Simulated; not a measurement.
**GaH5S: density, localisation and related maps**

Input

```
crystal:
  periodic: [false, false, false]
  atoms:
    - {symbol: Ga, position_ang: [-0.795948, -0.342870, -0.292323]}
    - {symbol: H, position_ang: [0.426160, 0.210522, -1.379207]}
    - {symbol: H, position_ang: [-0.995751, -1.864260, -0.530838]}
    - {symbol: H, position_ang: [-1.778025, 0.821529, 0.012701]}
    - {symbol: H, position_ang: [1.007436, 0.148164, -0.425611]}
    - {symbol: S, position_ang: [1.180560, -0.134529, 1.171953]}
    - {symbol: H, position_ang: [0.955669, 1.161443, 1.443225]}
basis:
  gaussian: {orbitals: def2-TZVPP}
hamiltonian: {xc: pbe0, dispersion: d4}
output: {orbitals: {seedname: orbitals}}
```

Launched as:

```sh
dft run in.yaml --threads 2 --pin off --events-out ev --progress --plain --max-ram 4352MiB
```

A transition-state structure; geometry: PBE0-D4/def2-TZVP.

Method: RKS PBE0-D4/def2-TZVPP.

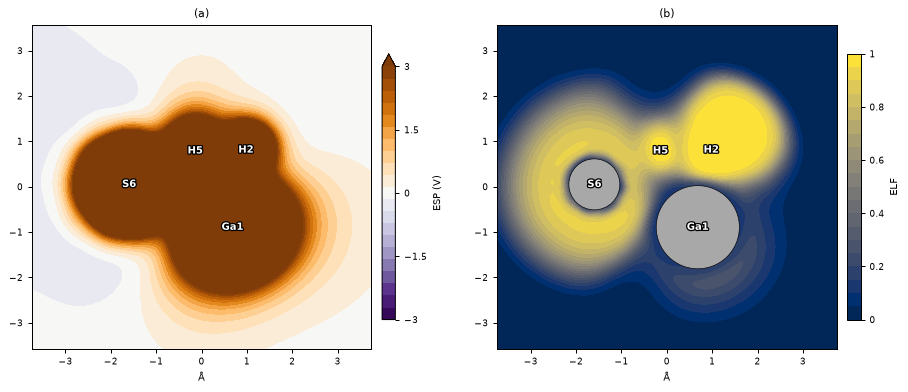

Figure 1. (a) molecular electrostatic potential; (b) ELF on the plane of atoms H2, Ga1 and H5. Grey discs cover the atomic cores in the ELF map.

> Interpret the plot.

Atoms in the plane: Ga, H and S. Ga–S (2.47 Å): the ELF peaks at about 0.85 in the valence shell of S, 0.9 Å from its nucleus, and is about 0.60 at the midpoint. The ELF also peaks beside S6, away from the bonds: lone-pair regions. In this plane, outside the dense part of the molecule, the potential is most negative (−0.3 V) near S6.

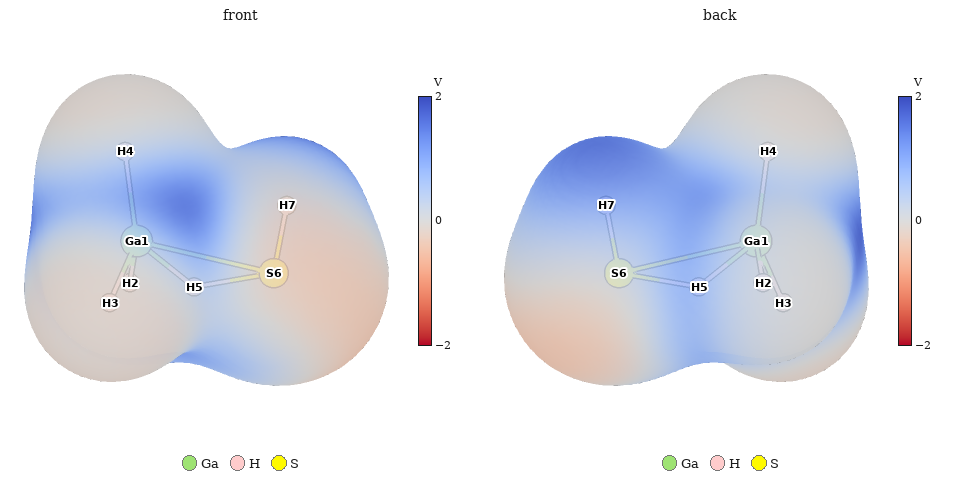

Figure 2. The molecular electrostatic potential painted on the density surface at 0.002 e/bohr³, seen from the front and from behind; red is negative and blue positive.

> Which sites attract a positive test charge, and which a negative one?

A positive charge is drawn to the negative regions and a negative charge to the positive ones. The most negative region (about −0.4 V) lies over S6, the most positive (about +1.6 V) over Ga1 and H7.

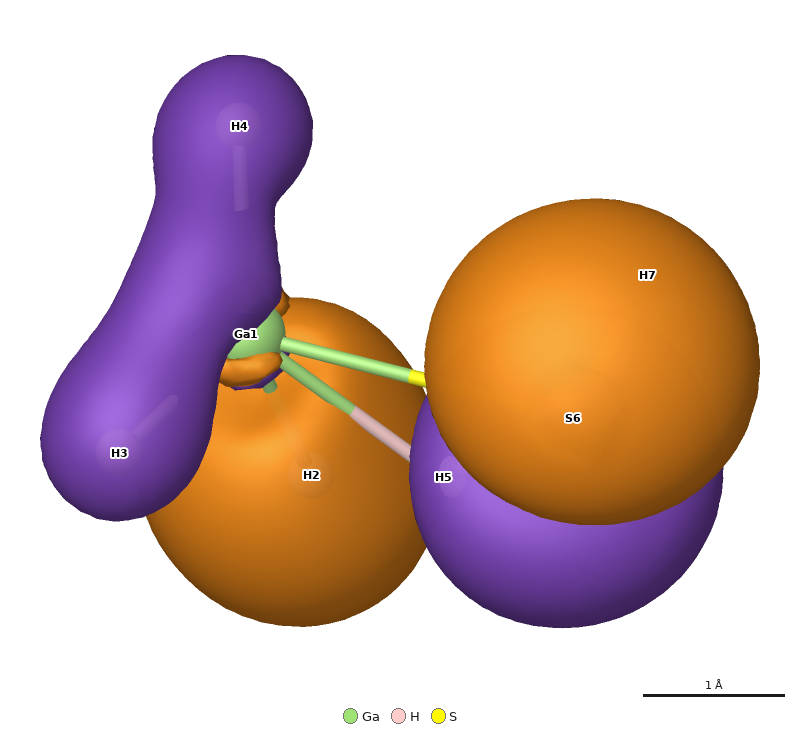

Figure 3. The HOMO at ±0.1 Å⁻³ᐟ² (orange and purple are the two phases), seen across its widest extent.

> Where does this orbital lie, and at what energy?

By Hirshfeld shares it lies mainly on S6 (about 50 %), H2 (about 20 %), Ga1 (about 15 %) and H5 (about 5 %). Its energy is −7.59 eV.

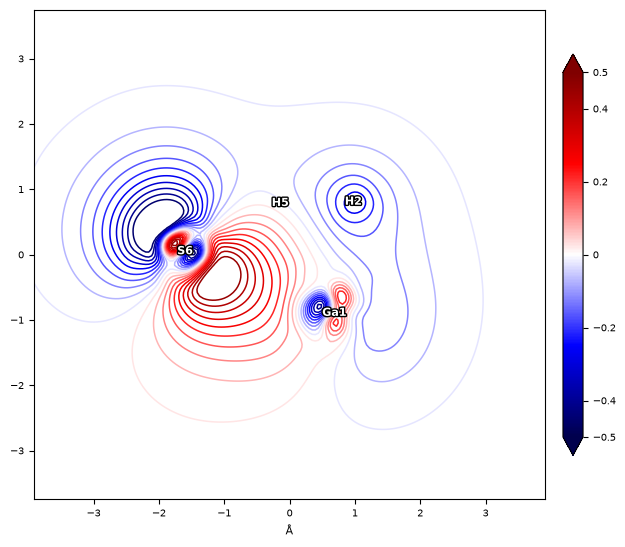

Figure 4. The HOMO−1 on the plane of atoms H2, Ga1 and H5 (values in Å⁻³ᐟ²; the overall sign is arbitrary).

> Describe this orbital and give its energy.

It lies mainly on S6 (about 70 %) and Ga1 (about 15 %). Its energy is −8.38 eV.

The PBE0-D4/def2-TZVPP run behind this (7 atoms in its input) took 3.3 s of wall time on 2 threads of Arm Neoverse V1. The host was shared, so the time is rough. The program was a development build.
